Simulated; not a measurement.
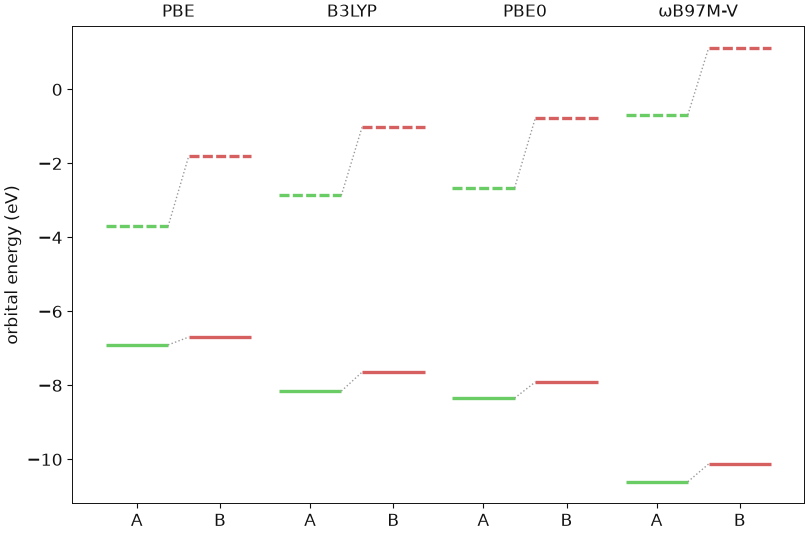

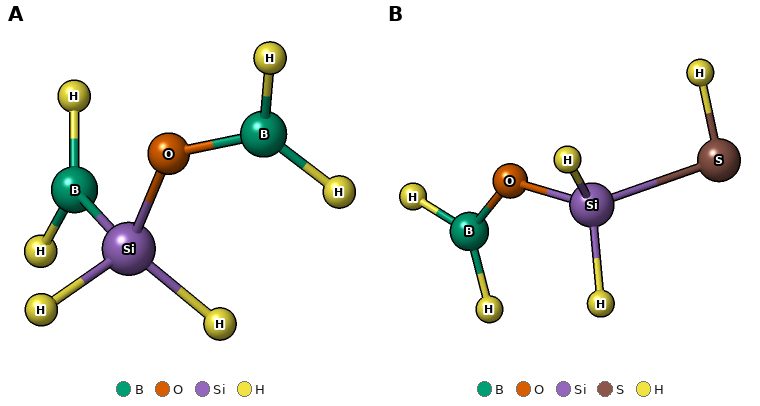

One change: A, B₂SiH₆O (SMILES BO[SiH2]B), becomes B, BSiH₅SO (SMILES BO[SiH2]S). BH₂ on Si is replaced by SH. HOMO (solid) and LUMO (dashed) computed in def2-TZVPP at PBE0-D4/def2-TZVP geometries, both minima by their frequencies, gas phase. Empty levels above zero depend strongly on the basis.

Question: What does the change do to HOMO and LUMO?

Answer: PBE: the HOMO rises by 0.21 eV, the LUMO rises by 1.91 eV, and the separation goes from 3.20 to 4.90 eV. B3LYP: the HOMO rises by 0.51 eV, the LUMO rises by 1.85 eV, and the separation goes from 5.29 to 6.63 eV. PBE0: the HOMO rises by 0.44 eV, the LUMO rises by 1.90 eV, and the separation goes from 5.68 to 7.14 eV. ωB97M-V: the HOMO rises by 0.48 eV, the LUMO rises by 1.81 eV, and the separation goes from 9.92 to 11.25 eV.

Question: Do the functionals agree on the effect?

Answer: They agree on the direction for both levels; the HOMO shift lies between 0.21 and 0.51 eV and the LUMO shift between 1.81 and 1.91 eV, while the separations themselves differ by up to 6.7 eV between functionals.

Note: one conformer of each flexible molecule.
